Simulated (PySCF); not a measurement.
# C₅H₁₂N₂Si: magnetic properties

What do calculations give for the magnetic properties of C₅H₁₂N₂Si (`C=CCN([SiH3])/N=C/C`)?

Programs: PySCF 2.14.0, with routines of our own; each step states its level. All values are computed. Atoms count from 0.

## 1. The system as given

20 atoms, charge 0, multiplicity 1; geometry from: GFN2-xTB.

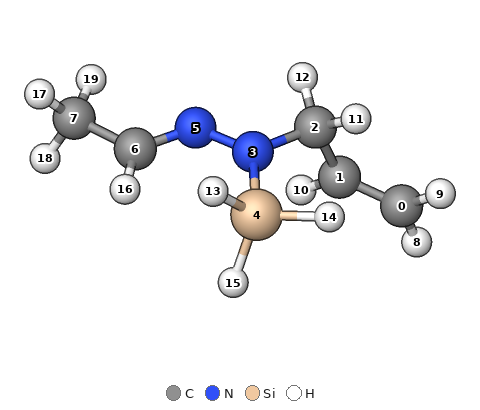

The starting geometry (carbon grey, nitrogen blue, silicon light orange, hydrogen white).

## 2. Magnetic properties: GIAO CAM-B3LYP/pcSseg-1

What the job is given:

```
{"job": {"kind": "mag", "xc": "CAM-B3LYP", "basis": "pcSseg-1", "isotopologues": 2}, "charge": 0, "multiplicity": 1}
C     -3.174688    -1.158243    -0.161356
C     -1.905629    -1.125654     0.197415
C     -1.265807    -0.000685     0.951677
N     -0.129518     0.544424     0.223380
Si    -0.352368     1.651031    -1.102465
N      1.017733    -0.062116     0.583653
C      2.108861     0.117789    -0.026727
C      3.346171    -0.556096     0.456422
H     -3.592766    -1.983814    -0.712364
H     -3.855140    -0.362732     0.095941
H     -1.231450    -1.928494    -0.069618
H     -1.990455     0.793600     1.139380
H     -0.882976    -0.371227     1.907996
H      0.577246     2.768615    -0.921719
H     -1.736051     2.089306    -0.977409
H     -0.125356     1.003587    -2.399055
H      2.205537     0.759531    -0.908429
H      4.098341     0.185091     0.726591
H      3.764585    -1.184161    -0.329801
H      3.118582    -1.169074     1.323452
```

With the program's defaults for keys left out, this is: GIAO CAM-B3LYP/pcSseg-1 magnetisability, rotational g tensor and spin-rotation constants, non-relativistic, gas phase.

Launch:

```console
$ OMP_NUM_THREADS=1 python excited_run.py task.json out
```

This one command runs all jobs of the session in turn.

What it wrote:

```text
coarse grid: 16624 points
cycle   1  E = -596.3883551899  dE =  1.073e+00  |g| = 3.605e-01  |ddm| = 3.949e+00
cycle   2  E = -596.4090911839  dE = -2.074e-02  |g| = 2.639e-01  |ddm| = 6.022e-01
cycle   3  E = -596.4239367521  dE = -1.485e-02  |g| = 7.559e-02  |ddm| = 2.590e-01
cycle   4  E = -596.4248411244  dE = -9.044e-04  |g| = 4.043e-02  |ddm| = 7.297e-02
cycle   5  E = -596.4251871932  dE = -3.461e-04  |g| = 6.411e-03  |ddm| = 3.510e-02
cycle   6  E = -596.4251961380  dE = -8.945e-06  |g| = 2.854e-03  |ddm| = 7.787e-03
final grid: 154416 points
cycle   7  E = -596.4853861266  dE = -2.778e-05  |g| = 5.253e-03  |ddm| = 1.662e-02
cycle   8  E = -596.4853851227  dE =  1.004e-06  |g| = 5.791e-03  |ddm| = 7.480e-03
cycle   9  E = -596.4853921201  dE = -6.997e-06  |g| = 7.863e-04  |ddm| = 4.070e-03
cycle  10  E = -596.4853922519  dE = -1.318e-07  |g| = 1.611e-04  |ddm| = 7.126e-04
cycle  11  E = -596.4853922562  dE = -4.263e-09  |g| = 1.080e-04  |ddm| = 2.259e-04
cycle  12  E = -596.4853922585  dE = -2.341e-09  |g| = 1.434e-05  |ddm| = 7.431e-05
cycle  13  E = -596.4853922585  dE = -5.684e-11  |g| = 4.131e-06  |ddm| = 1.847e-05
converged SCF energy = -596.4853922585

Magnetisability tensor (1e-30 J/T^2)
    -1214.47      -57.35      -24.97
      -57.35    -1293.81        4.76
      -24.97        4.76    -1335.75
isotropic -1281.34   principal values   -1342.43  -1321.02  -1180.58
isotropic susceptibility -77.164 1e-6 cm^3/mol

Inertial axes            a          b          c
rot. const./GHz      2.4956     0.9933     0.7788
chi total           -74.002    -78.595    -78.896
chi diamagnetic    -621.873  -1380.934  -1713.316
chi paramagnetic    547.871   1302.339   1634.420
quadrupole/D A        4.645     -2.298     -2.348
g nuclear            0.6059     0.5972     0.5899
g electronic        -0.6423    -0.6077    -0.5980
g total             -0.0365    -0.0105    -0.0081

Spin-rotation constants (kHz, H = +C I.J)
atom  isotope        aa         bb         cc
  3    14N        0.165      0.093      0.059
  5    14N        0.747      0.205      0.079
  8     1H       -0.157     -0.085      0.014
  9     1H       -0.102     -0.060     -0.022
 10     1H       -0.130     -0.045     -0.010
 11     1H       -0.142     -0.058     -0.034
 12     1H       -0.201     -0.009     -0.043
 13     1H       -0.046     -0.046     -0.056
 14     1H        0.063     -0.081     -0.068
 15     1H       -0.220     -0.092      0.033
 16     1H       -0.186      0.055     -0.067
 17     1H       -0.044     -0.088     -0.062
 18     1H       -0.233     -0.106      0.011
 19     1H       -0.249      0.011     -0.073
  0    13C*       0.712      0.235      0.297
  1    13C*       0.847      0.270      0.334
  2    13C*       0.494      0.217      0.186
  4   29Si*      -1.458     -0.514     -0.444
  6    13C*       0.862      0.394      0.172
  7    13C*       0.374      0.140      0.127
* in the singly substituted isotopologue

Isotopologues: g along a, b, c
2H    at 8,9,10,11,12,1    -0.0304    -0.0088    -0.0069
13C   at 0                 -0.0362    -0.0103    -0.0080
```

Wall time 92 s (1 thread of Intel Xeon Platinum 8375C at 2.90GHz, shared host); peak memory 1.1 GiB.

In short:

| quantity | value |
| --- | --- |
| magnetisability | -1281·10⁻³⁰ J/T² |
| molar susceptibility | -77.2·10⁻⁶ cm³/mol |
| rotational g (a, b, c) | -0.0365, -0.0105, -0.0081 |

## 3. Magnetic properties: GIAO X3LYP/pcSseg-0

The job, as its differences from that of step 2:

```diff
@@ -1,2 +1,2 @@
-{"job": {"kind": "mag", "xc": "CAM-B3LYP", "basis": "pcSseg-1", "isotopologues": 2}, "charge": 0, "multiplicity": 1}
+{"job": {"kind": "mag", "xc": "X3LYP", "basis": "pcSseg-0", "scf": {"level_shift": 0.3}}, "charge": 0, "multiplicity": 1}
 C     -3.174688    -1.158243    -0.161356
```

Level: GIAO X3LYP/pcSseg-0 magnetisability, rotational g tensor and spin-rotation constants, non-relativistic, gas phase.

What it wrote:

```text
final grid: 154416 points
cycle   1  E = -595.4350093028  dE =  8.526e-01  |g| = 3.530e-01  |ddm| = 4.371e+00
cycle   2  E = -595.4677632977  dE = -3.275e-02  |g| = 2.353e-01  |ddm| = 7.890e-01
cycle   3  E = -595.4790521972  dE = -1.129e-02  |g| = 3.545e-02  |ddm| = 2.246e-01
cycle   4  E = -595.4794764940  dE = -4.243e-04  |g| = 1.390e-02  |ddm| = 7.154e-02
cycle   5  E = -595.4795374188  dE = -6.092e-05  |g| = 4.223e-03  |ddm| = 2.766e-02
cycle   6  E = -595.4795461447  dE = -8.726e-06  |g| = 1.477e-03  |ddm| = 1.148e-02
cycle   7  E = -595.4795478015  dE = -1.657e-06  |g| = 7.664e-04  |ddm| = 5.056e-03
cycle   8  E = -595.4795482463  dE = -4.448e-07  |g| = 3.948e-04  |ddm| = 2.557e-03
cycle   9  E = -595.4795483691  dE = -1.228e-07  |g| = 1.643e-04  |ddm| = 1.282e-03
cycle  10  E = -595.4795484002  dE = -3.110e-08  |g| = 9.989e-05  |ddm| = 6.328e-04
cycle  11  E = -595.4795484099  dE = -9.763e-09  |g| = 4.520e-05  |ddm| = 3.086e-04
cycle  12  E = -595.4795484128  dE = -2.875e-09  |g| = 2.713e-05  |ddm| = 1.708e-04
cycle  13  E = -595.4795484137  dE = -9.125e-10  |g| = 1.504e-05  |ddm| = 8.822e-05
level shift removed, Fock matrix diagonalised once more
converged SCF energy = -595.4795484137

Magnetisability tensor (1e-30 J/T^2)
    -1285.01      -54.26      -26.22
      -54.26    -1402.38       25.30
      -26.22       25.30    -1454.35
isotropic -1380.58   principal values   -1464.75  -1419.01  -1257.97
isotropic susceptibility -83.140 1e-6 cm^3/mol

Inertial axes            a          b          c
rot. const./GHz      2.4956     0.9933     0.7788
chi total           -78.239    -86.403    -84.780
chi diamagnetic    -622.772  -1382.605  -1714.438
chi paramagnetic    544.534   1296.202   1629.658
quadrupole/D A        4.083     -1.550     -2.533
g nuclear            0.6059     0.5972     0.5899
g electronic        -0.6384    -0.6049    -0.5962
g total             -0.0326    -0.0076    -0.0063

Spin-rotation constants (kHz, H = +C I.J)
atom  isotope        aa         bb         cc
  3    14N        0.145      0.091      0.056
  5    14N        0.792      0.201      0.079
  8     1H       -0.172     -0.098      0.006
  9     1H       -0.119     -0.070     -0.029
 10     1H       -0.150     -0.058     -0.019
 11     1H       -0.170     -0.067     -0.041
 12     1H       -0.225     -0.019     -0.047
 13     1H       -0.064     -0.061     -0.062
 14     1H        0.040     -0.097     -0.075
 15     1H       -0.234     -0.108      0.025
 16     1H       -0.199      0.038     -0.078
 17     1H       -0.067     -0.098     -0.068
 18     1H       -0.262     -0.116      0.007
 19     1H       -0.279      0.002     -0.081
  0    13C*       0.717      0.228      0.292
  1    13C*       0.829      0.254      0.324
  2    13C*       0.481      0.214      0.185
  4   29Si*      -1.420     -0.450     -0.428
  6    13C*       0.854      0.376      0.167
  7    13C*       0.356      0.134      0.122
* in the singly substituted isotopologue
```

Wall time 25 s (1 thread of Intel Xeon Platinum 8375C at 2.90GHz, shared host); peak memory 0.66 GiB.

From this job:

| quantity | value |
| --- | --- |
| magnetisability | -1381·10⁻³⁰ J/T² |
| molar susceptibility | -83.1·10⁻⁶ cm³/mol |
| rotational g (a, b, c) | -0.0326, -0.0076, -0.0063 |

## 4. Magnetic properties: GIAO X3LYP/ANO-RCC-VDZP

What the job is given:

```
{"job": {"kind": "mag", "xc": "X3LYP", "basis": "ANO-RCC-VDZP", "scf": {"max_cycle": 78}}, "charge": 0, "multiplicity": 1}
C     -2.539750    -0.926594    -0.129085
C     -1.524503    -0.900523     0.157932
C     -1.012646    -0.000548     0.761342
N     -0.103614     0.435539     0.178704
Si    -0.281894     1.320825    -0.881972
N      0.814186    -0.049693     0.466922
C      1.687089     0.094231    -0.021382
C      2.676937    -0.444877     0.365138
H     -2.874213    -1.587051    -0.569891
H     -3.084112    -0.290186     0.076753
H     -0.985160    -1.542795    -0.055694
H     -1.592364     0.634880     0.911504
H     -0.706381    -0.296982     1.526397
H      0.461797     2.214892    -0.737375
H     -1.388841     1.671445    -0.781927
H     -0.100285     0.802870    -1.919244
H      1.764430     0.607625    -0.726743
H      3.278673     0.148073     0.581273
H      3.011668    -0.947329    -0.263841
H      2.494866    -0.935259     1.058762
```

With the program's defaults for keys left out, this is: GIAO X3LYP/ANO-RCC-VDZP magnetisability, rotational g tensor and spin-rotation constants, non-relativistic, gas phase.

What it wrote:

```text
final grid: 154416 points
cycle   1  E = -594.6306350634  dE =  7.505e+00  |g| = 1.127e+00  |ddm| = 7.019e+00
cycle   2  E = -594.5560468349  dE =  7.459e-02  |g| = 1.255e+00  |ddm| = 3.820e+00
cycle   3  E = -594.9222408146  dE = -3.662e-01  |g| = 2.150e-01  |ddm| = 2.737e+00
cycle   4  E = -594.9313006094  dE = -9.060e-03  |g| = 6.704e-02  |ddm| = 3.224e-01
cycle   5  E = -594.9321629013  dE = -8.623e-04  |g| = 1.659e-02  |ddm| = 7.702e-02
cycle   6  E = -594.9322196112  dE = -5.671e-05  |g| = 5.311e-03  |ddm| = 2.321e-02
cycle   7  E = -594.9322254639  dE = -5.853e-06  |g| = 7.572e-04  |ddm| = 6.506e-03
cycle   8  E = -594.9322255801  dE = -1.163e-07  |g| = 2.053e-04  |ddm| = 1.123e-03
cycle   9  E = -594.9322255879  dE = -7.820e-09  |g| = 5.871e-05  |ddm| = 2.680e-04
cycle  10  E = -594.9322255887  dE = -7.249e-10  |g| = 1.705e-05  |ddm| = 8.374e-05
converged SCF energy = -594.9322255887

Magnetisability tensor (1e-30 J/T^2)
    -1003.41      -37.81      -31.01
      -37.81    -1022.93      -25.03
      -31.01      -25.03    -1036.38
isotropic -1020.91   principal values   -1084.19  -1006.28   -972.25
isotropic susceptibility -61.480 1e-6 cm^3/mol

Inertial axes            a          b          c
rot. const./GHz      3.8994     1.5520     1.2169
chi total           -61.079    -60.378    -62.984
chi diamagnetic    -427.242   -913.273  -1127.587
chi paramagnetic    366.163    852.895   1064.603
quadrupole/D A        1.810     -2.239      0.429
g nuclear            0.6059     0.5972     0.5899
g electronic        -0.6708    -0.6219    -0.6086
g total             -0.0649    -0.0246    -0.0187

Spin-rotation constants (kHz, H = +C I.J)
atom  isotope        aa         bb         cc
  3    14N        0.127      0.067      0.031
  5    14N        0.782      0.222      0.076
  8     1H       -0.386     -0.238      0.008
  9     1H       -0.235     -0.180     -0.083
 10     1H       -0.325     -0.147     -0.044
 11     1H       -0.380     -0.182     -0.091
 12     1H       -0.558     -0.028     -0.122
 13     1H       -0.111     -0.100     -0.146
 14     1H        0.166     -0.192     -0.181
 15     1H       -0.559     -0.223      0.081
 16     1H       -0.429      0.093     -0.193
 17     1H       -0.141     -0.251     -0.169
 18     1H       -0.637     -0.297      0.023
 19     1H       -0.679      0.019     -0.207
  0    13C*       0.870      0.239      0.331
  1    13C*       1.111      0.249      0.410
  2    13C*       0.467      0.241      0.232
  4   29Si*      -1.834     -0.653     -0.612
  6    13C*       1.028      0.428      0.167
  7    13C*       0.331      0.118      0.124
* in the singly substituted isotopologue
```

It took 2.2 min on 1 thread of Intel Xeon Platinum 8375C at 2.90GHz, shared host; peak memory 0.95 GiB.

A normal end doesn't make this result sound: all coordinates were scaled by 0.8.

## 5. The levels compared

| level | ξ (10⁻³⁰ J/T²) | g(a) | g(b) | gap (eV) | functions | time |
| --- | --- | --- | --- | --- | --- | --- |
| GIAO CAM-B3LYP/pcSseg-1 | -1281 | -0.0365 | -0.0105 | 8.70 | 203 | 92 s |
| GIAO X3LYP/pcSseg-0 | -1381 | -0.0326 | -0.0076 | 6.18 | 100 | 25 s |

## 6. Outcome

```
                                                quantity                               value
       magnetisability (step 2, GIAO CAM-B3LYP/pcSseg-1)                    -1281·10⁻³⁰ J/T²
  molar susceptibility (step 2, GIAO CAM-B3LYP/pcSseg-1)                  -77.2·10⁻⁶ cm³/mol
rotational g (a, b, c) (step 2, GIAO CAM-B3LYP/pcSseg-1)           -0.0365, -0.0105, -0.0081
                         magnetisability over the levels           -1381 to -1281·10⁻³⁰ J/T²
                                                    runs  0 failed, 1 ended on unsound input
```

The magnetisability spreads by 7.5 % over 2 levels, from GIAO X3LYP/pcSseg-0 (25 s) to GIAO CAM-B3LYP/pcSseg-1 (92 s); the runs took 25 s to 92 s. Two levels can agree by chance, so this spread shows no convergence. Vibrational averaging and real surroundings are missing from these values.
